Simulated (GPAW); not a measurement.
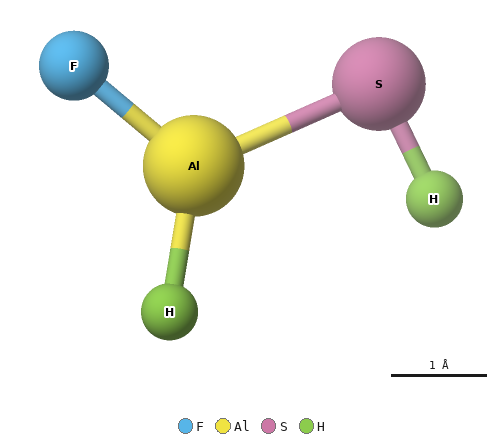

**Figure 1.** The structure as given in the input (ball-and-stick view, seen at a tilt). Sticks mark near contacts.

Property calculation of AlH2SF

AlH2SF, SMILES [F][AlH][SH], computed with PBE/real-space grid, scalar-relativistic datasets (GPAW 26.7.0).

The geometry comes from this level: PBE0-D4/def2-TZVP.

Log:
```
__  _  _
 | _ |_)|_||  |
 |__||  | ||/\| - 26.7.0

units:  Angstrom and eV
cores:  1
OpenMP: False

Versions:
  Python: 3.12.14
  ASE:    3.29.0
  Numpy:  2.5.5
  Scipy:  1.18.1
  Libxc:  7.0.0

        _gpaw.cpython-312-aarch64-linux-gnu.so

Input parameters:
  mode=FD(),
  h=0.18,
  maxiter=150,
  xc=XC(name='PBE')

Diagonalizing LCAO Hamiltonian
Converting LCAO to fd mode
         .-------------------------------.
        /|                               |
       / |                               |
      /  |                               |
     /   |                               |
    /    |                               |
   /     |                               |
  /      |                               |
 *       |              S                |
 |       |                H              |
 |       |      F   Al                   |
 |       .-----------H-------------------.
 |      /                               /
 |     /                               /
 |    /                               /
 |   /                               /
 |  /                               /
 | /                               /
 |/                               /
 *-------------------------------*

Atoms  # Å, Bohr magnetons
|   | symbol |        x |        y |        z |    initial magnetic moments |
|---|--------|----------|----------|----------|-----------------------------|
| 0 |      F | 4.500000 | 5.861998 | 4.500038 | ( 0.0000,  0.0000,  0.0000) |
| 1 |     Al | 6.145430 | 5.861998 | 4.500038 | ( 0.0000,  0.0000,  0.0000) |
| 2 |      S | 7.107537 | 7.805550 | 4.500038 | ( 0.0000,  0.0000,  0.0000) |
| 3 |      H | 6.925290 | 4.500000 | 4.500000 | ( 0.0000,  0.0000,  0.0000) |
| 4 |      H | 8.329705 | 7.243282 | 4.501268 | ( 0.0000,  0.0000,  0.0000) |

Unit cell  # Å
| periodic |         x |         y |        z |   lengths |    angles |
|----------|-----------|-----------|----------|-----------|-----------|
|       no | 12.829705 |  0.000000 | 0.000000 | 12.829705 | 90.000000 |
|       no |  0.000000 | 12.305550 | 0.000000 | 12.305550 | 90.000000 |
|       no |  0.000000 |  0.000000 | 9.001268 |  9.001268 | 90.000000 |

Number of symmetries: 1
Symmetry operations  # r_c * U_cc + t_c -> r_c
|   | kind |            matrix            |
|---|------|------------------------------|
| 0 |  E   |  1, 0, 0,  0, 1, 0,  0, 0, 1 |

BZ-sampling:
  Number of BZ points: 1
  Number of IBZ points: 1

  Monkhorst-Pack size: [1, 1, 1]
  Monkhorst-Pack shift: [0, 0, 0]

K-points  # in reciprocal-cell coordinates
|   |                                coordinates |     weight |
|---|--------------------------------------------|------------|
| 0 | (  0.00000000,   0.00000000,   0.00000000) | 1.00000000 |

Uniform wave function grid shape: (np.int64(71), np.int64(67), np.int64(51))
Spin-components: 1 (collinear spins)
Bands:           14
Projectors:      21
Spin-degeneracy: 2
Datatype:        float64

  Storage: CPU
  Wave functions: 27_171_984 bytes (27_171_984 per core)

Parallelization:
  kpt:    1
  domain: 1
  band:   1

Density:
  Valence electrons: 18.0
  Components: 1
  Grid points: [72 68 52]
  Charge: 0.0  # |e|

Potential:
  Grid points: [72 68 52]

species:
  F:
    name:    Fluorine
    Z:       9.0
    valence: 7
    core:    2
    charge:  0.0  # [|e|]
    file:    F.PBE.gz
    compensation charges:
      type: gauss
      rc: 0.20  # [Å]
      lmax: 2
    cutoffs:
      filter: 1.14  # [Å]
      core: 0.74  # [Å]
    projectors
    | kind |    occ | energy [eV] | rcut [Å] |
    |------|--------|-------------|----------|
    |   2s |  2.000 |     -29.898 |    0.635 |
    |   2p |  5.000 |     -11.110 |    0.635 |
    |    s |        |      -2.687 |    0.635 |
    |    p |        |      16.102 |    0.635 |
    |    d |        |       0.000 |    0.635 |

    Using partial waves for F as LCAO basis

  Al:
    name:    Aluminium
    Z:       13.0
    valence: 3
    core:    10
    charge:  0.0  # [|e|]
    file:    Al.PBE.gz
    compensation charges:
      type: gauss
      rc: 0.34  # [Å]
      lmax: 2
    cutoffs:
      filter: 1.91  # [Å]
      core: 2.36  # [Å]
    projectors
    | kind |    occ | energy [eV] | rcut [Å] |
    |------|--------|-------------|----------|
    |   3s |  2.000 |      -7.753 |    1.085 |
    |   3p |  1.000 |      -2.712 |    1.085 |
    |    s |        |      19.459 |    1.085 |
    |    p |        |      24.499 |    1.085 |
    |    d |        |       0.000 |    1.085 |

    Using partial waves for Al as LCAO basis

  S:
    name:    Sulfur
    Z:       16.0
    valence: 6
    core:    10
    charge:  0.0  # [|e|]
    file:    S.PBE.gz
    compensation charges:
      type: gauss
      rc: 0.24  # [Å]
      lmax: 2
    cutoffs:
      filter: 1.77  # [Å]
      core: 1.66  # [Å]
    projectors
    | kind |    occ | energy [eV] | rcut [Å] |
    |------|--------|-------------|----------|
    |   3s |  2.000 |     -17.254 |    0.974 |
    |   3p |  4.000 |      -7.008 |    0.979 |
    |    s |        |       9.957 |    0.974 |
    |    p |        |      20.203 |    0.979 |
    |    d |        |       0.000 |    0.900 |

    Using partial waves for S as LCAO basis

  H:
    name:    Hydrogen
    Z:       1.0
    valence: 1
    core:    0
    charge:  0.0  # [|e|]
    file:    H.PBE.gz
    compensation charges:
      type: gauss
      rc: 0.15  # [Å]
      lmax: 2
    cutoffs:
      filter: 0.85  # [Å]
      core: 0.53  # [Å]
    projectors
    | kind |    occ | energy [eV] | rcut [Å] |
    |------|--------|-------------|----------|
    |   1s |  1.000 |      -6.494 |    0.476 |
    |    s |        |      20.717 |    0.476 |
    |    p |        |       0.000 |    0.476 |

    Using partial waves for H as LCAO basis

Reference energy: -20200.104272  # eV

eigensolver:
  PPCG
  Converge bands: occupied
  niter=2

density mixing:
  MSR1-Mixer
  Pratt-step length: 0.05
  Maximum mixing coefficient: 0.75
  Old densities: 10
  SVD Regularization: 0.005
  Good broyden scale: 1.0
  Trust region scale: 1.0
  Backstep threshold: 4.0
  History deletion threshold: 6.0
  Fourier metric: weight=20.0, sigma=0.015

occupation numbers:
  # Zero width

FastPoissonSolver using
    Stencil: 6*3+1=19 point O(h^6) finite-difference Laplacian
    FFT axes: []
    FST axes: [np.int64(2), np.int64(1), np.int64(0)]

xc functional:
  name: PBE with 2 nearest neighbor stencil
interpolation: tri-quintic # 5. degree polynomial

Initialization done in: 1.726 s

convergence criteria:
- Maximum [total energy] change in last 3 cyles: 0.0005 eV / valence electron
- Maximum integral of absolute [dens]ity change: 0.0001 electrons / valence electron
- Maximum integral of absolute [eigenst]ate change: 4e-08 eV^2 / valence electron
maximum number of iterations: 150

SCF iterations
|iter     |     time |      energy | eigst |  dens |
|---------|----------|-------------|-------|-------|
|iter:   1| 00:00:03 |  -22.428438 | +0.93 |       |
|iter:   2| 00:00:04 |  -22.156235 | -0.14 | -0.76 |
|iter:   3| 00:00:05 |  -20.834305 | +0.31 | -0.79 |
|iter:   4| 00:00:06 |  -20.804085 | -0.51 | -1.26 |
|iter:   5| 00:00:07 |  -20.802482 | -1.47 | -1.69 |
|iter:   6| 00:00:09 |  -20.803652c| -2.07 | -2.13 |
|iter:   7| 00:00:10 |  -20.803770c| -3.06 | -2.67 |
|iter:   8| 00:00:11 |  -20.803795c| -3.88 | -3.11 |
|iter:   9| 00:00:12 |  -20.803796c| -4.67 | -3.75 |
|iter:  10| 00:00:13 |  -20.803797c| -5.47 | -4.20c|
|iter:  11| 00:00:15 |  -20.803797c| -6.13 | -4.57c|
|iter:  12| 00:00:16 |  -20.803797c| -6.85 | -5.20c|
|iter:  13| 00:00:17 |  -20.803797c| -7.49c| -5.60c|

Converged in 13 steps
SCF loop duration: 14.992 s (1.153 s/step)
Energy contributions relative to reference atoms: (reference = -20200.104272)

Energy contributions:
  Kinetic:          27.081806
  Coulomb:         -28.215409
  Zero:              0.330497
  External:          0.000000
  Xc:              -20.000691
  Entropy:           0.000000
  Spinorbit:         0.000000
  ----------------------------
  Free energy:     -20.803797
  Extrapolated:    -20.803797

dipole moment: (0.354779, -0.126931, 0.000105)  # |e|*Ang

Fermi level: -4.307
Eigenvalues  # (at kpt = [0.000, 0.000, 0.000])
| band index |      eig [eV] | occ [0-2] |
|------------|---------------|-----------|
|          0 |       -28.673 |     2.000 |
|          1 |       -18.315 |     2.000 |
|          2 |       -11.393 |     2.000 |
|          3 |       -10.412 |     2.000 |
|          4 |        -9.783 |     2.000 |
|          5 |        -9.638 |     2.000 |
|          6 |        -9.223 |     2.000 |
|          7 |        -7.651 |     2.000 |
|          8 |        -6.881 |     2.000 |
|          9 |        -1.732 |     0.000 |
|         10 |        -1.265 |     0.000 |
|         11 |        -0.837 |     0.000 |
|         12 |        -0.306 |     0.000 |
|         13 |         1.311 |     0.000 |

Gap: 5.149 eV
Transition (v -> c):
  (s=0, k=0, n=8, [0.00, 0.00, 0.00]) -> (s=0, k=0, n=9, [0.00, 0.00, 0.00])
No difference between direct/indirect transitions
vacuum-level: 0.000  # V
Energy: -20.80380 eV

Forces  # eV/Ang
|        x |        y |        z |
|----------|----------|----------|
| -0.80499 | -0.00302 |  0.00186 |  # F    0
|  0.70589 | -0.11290 |  0.00004 |  # Al   1
| -0.13708 |  0.36140 |  0.00172 |  # S    2
|  0.05596 | -0.12801 |  0.00072 |  # H    3
|  0.23441 | -0.12063 | -0.00048 |  # H    4

Force computation time: 0.079  # s
Forces (eV/Ang)
F    -0.8050   -0.0030    0.0019
Al    0.7059   -0.1129    0.0000
S    -0.1371    0.3614    0.0017
H     0.0560   -0.1280    0.0007
H     0.2344   -0.1206   -0.0005
Dipole = 1.810 D
HOMO                    -6.881 eV
LUMO                    -1.732 eV
Gap: 5.149 eV
```

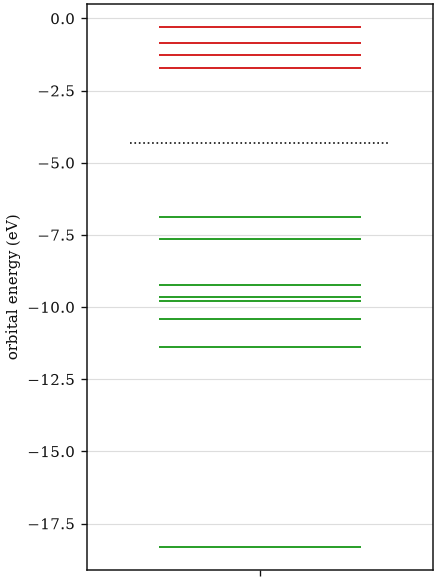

**Figure 2.** Orbital energies near the frontier; the dotted line parts filled from empty levels, and levels within 0.02 eV of each other stand side by side. Highest filled −6.88 eV, lowest empty −1.73 eV, 5.15 eV apart.

This output came from the following input.

The input (run.py):
```python
import numpy as np
from ase.io.zmatrix import parse_zmatrix
from ase.units import Debye
from gpaw import GPAW

# Structure
molecule = parse_zmatrix("""
F
Al 1 1.64543
S 2 2.16865 1 116.33657
H 2 1.569465 1 119.79481 3 -179.99841
H 3 1.345303 2 91.63141 4 -0.05407
""")
molecule.center(vacuum=4.5)

# Ground state
gpaw_calc = GPAW(mode="fd", h=0.18, xc="PBE", maxiter=150, txt="-")
molecule.calc = gpaw_calc

energy = molecule.get_potential_energy()
print(f"Energy: {energy:.5f} eV")
forces = molecule.get_forces()
print("Forces (eV/Ang)")
for symbol, f in zip(molecule.symbols, forces):
    print(f'{symbol:2} {f[0]:9.4f} {f[1]:9.4f} {f[2]:9.4f}')
dipole = molecule.get_dipole_moment() / Debye
print(f"Dipole = {np.linalg.norm(dipole):.3f} D")
homo, lumo = gpaw_calc.get_homo_lumo()
print(f"HOMO                    {homo:.3f} eV")
print(f"LUMO                    {lumo:.3f} eV")
print(f"Gap: {lumo - homo:.3f} eV")
```

Run as:
```bash
OMP_NUM_THREADS=1 python run.py
```

Results in brief:

```json
{"quantity": "outcome", "value": "converged"}
{"quantity": "energy relative to the program's reference atoms", "value": "−20.8038 eV"}
{"quantity": "largest force", "value": "0.805 eV/Å"}
{"quantity": "HOMO", "value": "−6.88 eV"}
{"quantity": "LUMO", "value": "−1.73 eV"}
{"quantity": "dipole moment", "value": "1.81 D"}
{"quantity": "hardware", "value": "1 thread of Arm Neoverse V1, 24 GiB of memory available, shared host"}
{"quantity": "wall time", "value": "17 s"}
{"quantity": "peak memory", "value": "0.64 GiB"}
```
